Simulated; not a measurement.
C2H6OSi (SMILES C1C[SiH2]O1)

```csv
atom,x (Å),y (Å),z (Å)
C,-0.8164,0.5560,-0.5336
C,-0.3498,-0.8519,-0.0938
Si,1.0993,0.1126,0.5973
O,0.2558,1.3989,-0.0460
H,-0.9014,0.6653,-1.6178
H,-1.7590,0.8627,-0.0730
H,-0.1447,-1.5320,-0.9191
H,-1.0111,-1.3395,0.6208
H,1.2673,0.1737,2.0750
H,2.4432,-0.0970,-0.0068
```

Geometry: PBE0-D4/def2-TZVP.

Method: RKS PBE0-D4/def2-TZVPP.

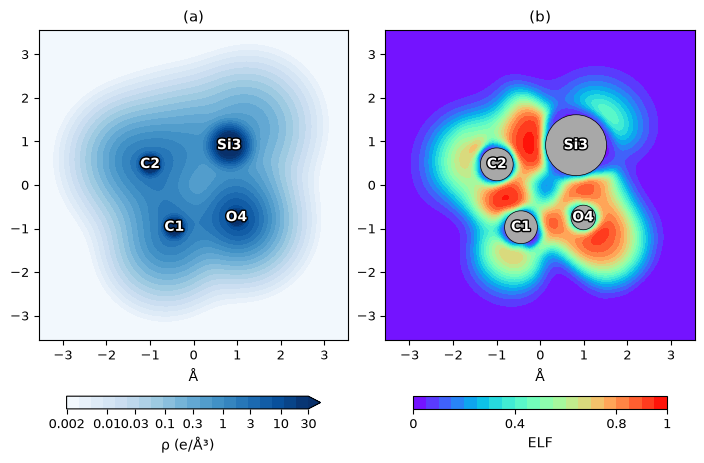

Figure 1. (a) total electron density; (b) electron localisation function on the plane of atoms C2, Si3 and O4. Grey discs cover the atomic cores in the ELF map.

Read the bonding off the picture.

Answer.
- The section cuts through C, Si and O sites.
- C–O (1.45 Å): the density is about 1.9 e/Å³ at the midpoint, with its minimum of 1.7 e/Å³ about 0.5 Å from C; the ELF peaks at about 0.85 between the atoms; a shared but strongly polarised pair.
- C–C (1.55 Å): ρ at the midpoint is about 1.6 e/Å³; the ELF peaks at about 0.95 between the atoms (localised, covalent bonding).
- Si–O (1.67 Å): the density is about 1.2 e/Å³ at the midpoint; the ELF peaks at about 0.85 between the atoms: a shared but strongly polarised pair.
- C–Si (1.87 Å): ρ is about 0.94 e/Å³ halfway; the ELF peaks at about 0.95 between the atoms; localised, covalent bonding.
- The ELF also peaks beside O4, away from the bonds: lone-pair regions.

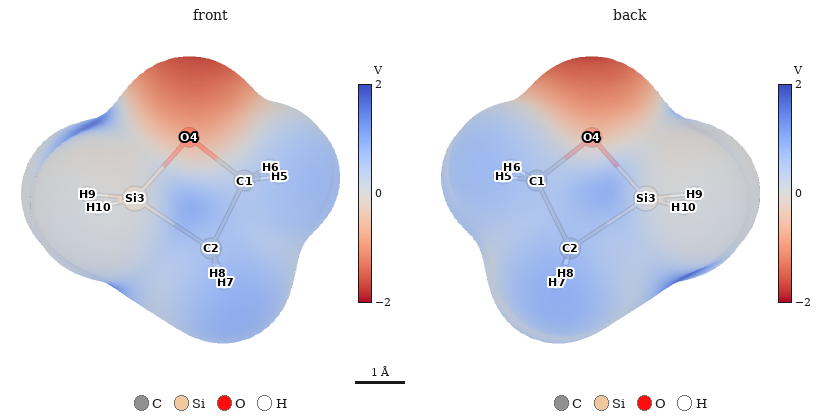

Figure 2. The electrostatic potential painted on the density surface at 0.002 e/bohr³, seen from the front and from behind; the colour scale runs from red (negative) to blue (positive).

Which sites attract a positive test charge, and which a negative one?

Answer. A positive charge is drawn to the negative regions and a negative charge to the positive ones. The most negative region (about −1.7 V) lies over O4, the most positive (about +1.6 V) over Si3. O4 is a likely acceptor of a hydrogen bond.

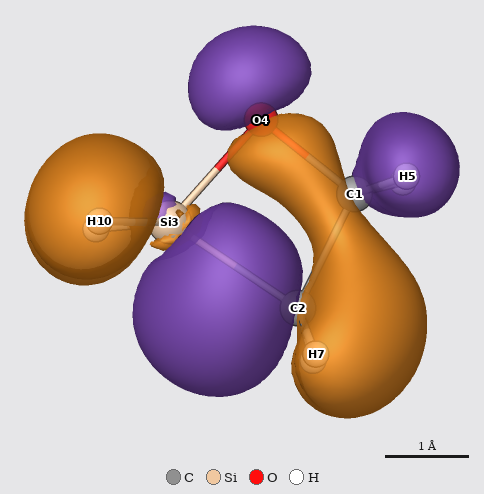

Figure 3. The HOMO−1 at ±0.08 Å⁻³ᐟ² (orange and purple are the two phases), seen across its widest extent.

Where does this orbital lie, and at what energy?

Answer. It lies mainly on C2 (about 40 %), Si3 (about 25 %), O4 (about 10 %) and C1 (about 10 %). Its energy is −8.44 eV.

The PBE0-D4/def2-TZVPP single point behind this (10 atoms in its input) took 3 s (wall time) on 2 threads of Arm Neoverse V2. Launch command: `dft run in.yaml --threads 2 --pin off --events-out ev --progress --plain --max-ram 4352MiB`. The host was shared, so the time is rough. The program was a development build.
